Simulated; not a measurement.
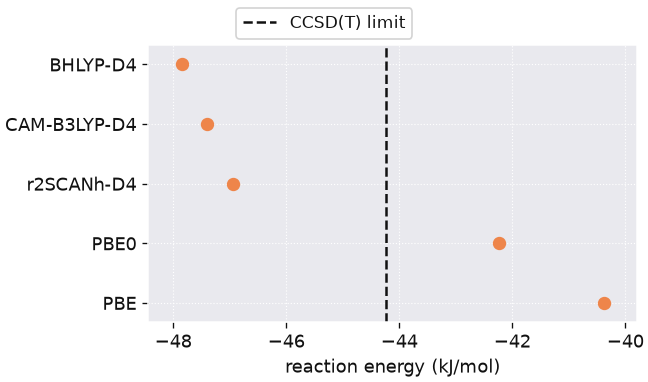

Electronic reaction energy of ZnPNH₃F (N[PH][Zn][F]) + Al₂H₄O ([OH][AlH][AlH2]) → ZnAlH₂OF ([OH][AlH][Zn][F]) + AlPNH₅ (N[PH][AlH2]) (SMILES in brackets) at several levels (functionals in def2-TZVPP unless a basis is named), isolated molecules at PBE0-D4 triple-zeta geometries, minima by their frequencies, no zero-point or thermal terms. The line is frozen-core CCSD(T) at the basis limit (MP2 extrapolated from triple and quadruple zeta, plus CCSD(T) less MP2 in a smaller set). Choice of cores on heavy atoms: Zn/Cu 3s3p. No dispersion term is added to PBE0 and PBE.

Q: What range do the values span, the line included?

A: From −47.8 kJ/mol (BHLYP-D4) to −40.4 kJ/mol (PBE).

Q: What do zero-point energy and temperature add?

A: Zero-point change 0.9 kJ/mol; at 298.15 K and 1 bar the CCSD(T) limit plus thermal terms gives an enthalpy of reaction of −43.9 and a free energy of −41.7 kJ/mol (harmonic PBE0-D4 modes, ideal gas).

Known limits of this run: no scalar relativity up to krypton; one conformer of each flexible molecule.
